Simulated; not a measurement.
Janus WSSe, 2 layers: Lowdin charge (valence less population).

Computed with an electronic-structure code: Kohn-Sham DFT, PBE+D4, PAW (set soft_2, large core), plane waves. Settings: cutoff 420 eV, 2×2×1 k-mesh, Fermi-Dirac occupations, smearing width 0.025 eV, threads 8, repeats 1×1×1. The program's warnings: datasets by core. Beside vacuum, support functions can miss their usual error bounds without a warning. The levels lack spin–orbit coupling, which is large for the heavy elements here.

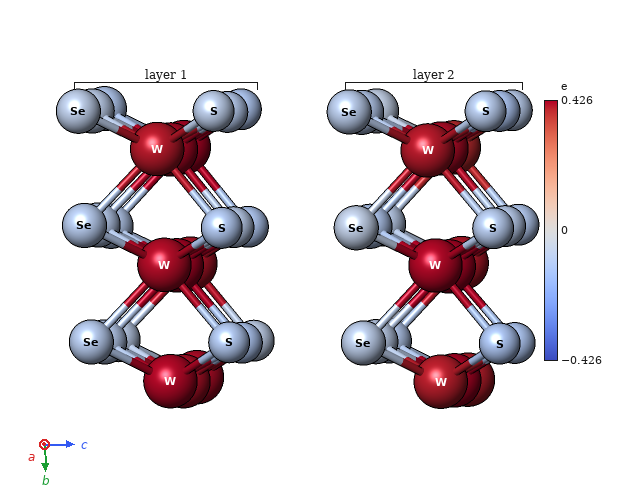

Atoms coloured by Lowdin charge (valence less population).

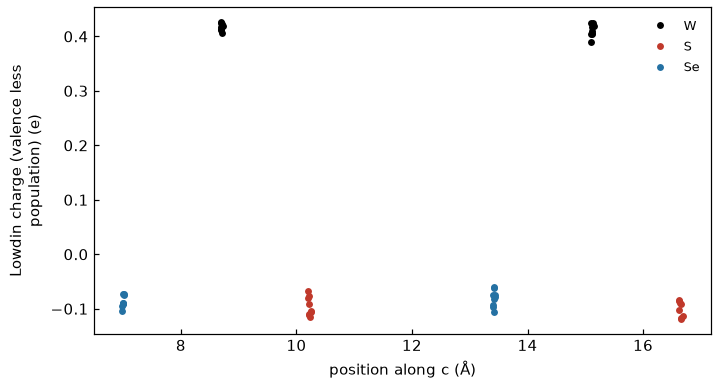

Lowdin charge (valence less population) along the cell.

Q: Describe the result.

Of the Lowdin charge (valence less population) by atom, the largest in size is 0.426 e, on W13; means by element: W 0.415, S -0.098, Se -0.084. Electrons move towards the most electronegative element, S, which turns negative.

Measured cost of this study's runs, whether or not they are used above (W18Se18S17, 53 atoms, k-mesh 2×2×1), all on 8 threads of Intel Xeon Platinum 8488C (Sapphire Rapids), shared host:

| run | level | cutoff | runs | wall time |
| --- | --- | --- | --- | --- |
| SCF and DOS | PBE+D4 | 420 eV | 2 | 33 to 36 s each |
| SCF and DOS | PBE+D4 | 350 eV | 1 | 26 s |
| SCF | PBE+D4, high-accuracy support functions | 420 eV | 1 | 2.8 min |
| SCF and DOS | RPBE+D4 | 420 eV | 1 | 30 s |

[Hosts, paths, dates, database ids (printed as entryN), source tags and the programs' standing remarks are cut or masked in the printed files.]
